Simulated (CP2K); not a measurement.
# Tetrahydrofuran: bond lengths and angles

Tetrahydrofuran (C₄H₈O), its geometry optimised with PBE in CP2K. Hydrogen atoms carry no label.

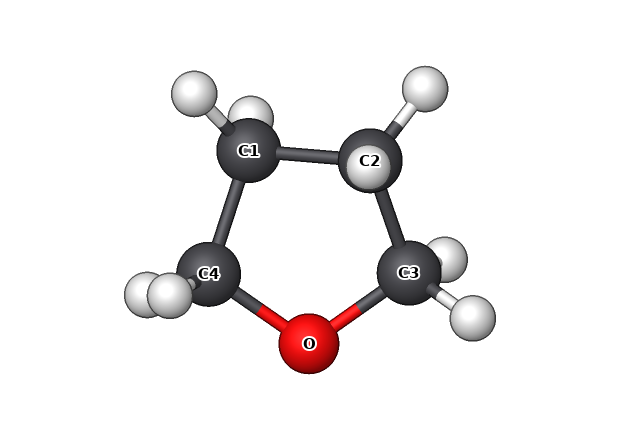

The atoms other than hydrogen don't lie in one plane. Among the bonds without hydrogen the shortest is a C–O bond with 1.447 Å, the longest a C–C bond with 1.536 Å.

| bond | length (Å) |
| --- | --- |
| C1–C2 | 1.536 |
| C1–C4 | 1.530 |
| C2–C3 | 1.529 |
| C3–O | 1.447 |
| O–C4 | 1.448 |

| angle | degrees |
| --- | --- |
| C2–C1–C4 | 101.8 |
| C1–C2–C3 | 101.6 |
| C2–C3–O | 106.2 |
| C3–O–C4 | 109.3 |
| C1–C4–O | 106.4 |

Measured cost: 2.4 min on 4 threads of Intel Xeon Platinum 8223CL at 3.00GHz (Skylake/Cascade Lake), shared host (CP2K, relaxation, PBE, C4H8O, 13 atoms, basis TZV2P-MOLOPT).
